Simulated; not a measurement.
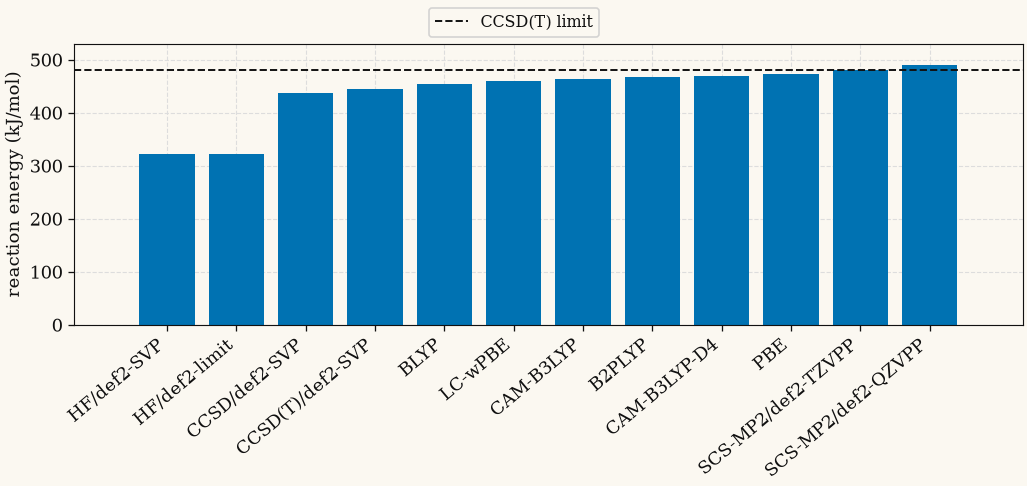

Electronic reaction energy of CH₅BrOSn ([CH3][SnH]([OH])[Br]) → CH₂ ([CH2]) [triplet] + SnH₃OBr ([OH][SnH2][Br]) (SMILES in brackets) at several levels (functionals in def2-TZVPP unless a basis is named), isolated molecules at PBE0-D4 triple-zeta geometries, minima by their frequencies, no zero-point or thermal terms. The line is frozen-core CCSD(T) at the basis limit (MP2 extrapolated from triple and quadruple zeta, plus CCSD(T) less MP2 in a smaller set). B2PLYP holds a correlation term that converges slowly with the basis, so part of the distance to the limit is basis error. No dispersion term is added to BLYP, LC-wPBE, CAM-B3LYP, B2PLYP and PBE. The distance of HF/def2-SVP, CCSD/def2-SVP, CCSD(T)/def2-SVP, SCS-MP2/def2-TZVPP and SCS-MP2/def2-QZVPP to the limit includes basis error. Core potentials past Kr. The limit lies 14.6 kJ/mol from CCSD(T)/def2-TZVPP, so the line itself is uncertain by a part of that.

### What do zero-point energy and temperature add?

Zero-point change −31.3 kJ/mol; at 298.15 K and 1 bar the CCSD(T) limit plus thermal terms gives an enthalpy of reaction of 454.0 and a free energy of 410.3 kJ/mol (harmonic PBE0-D4 modes, ideal gas).

### What range do the values span, the line included?

From 321.8 kJ/mol (HF/def2-SVP) to 490.7 kJ/mol (SCS-MP2/def2-QZVPP).

Caveats: no scalar relativity up to krypton; outer-core shells are correlated without core-valence functions, which makes the correlated values less sure; spin-orbit coupling is left out, and with Sn it can shift these values; other spin states of the triplet species weren't compared here.
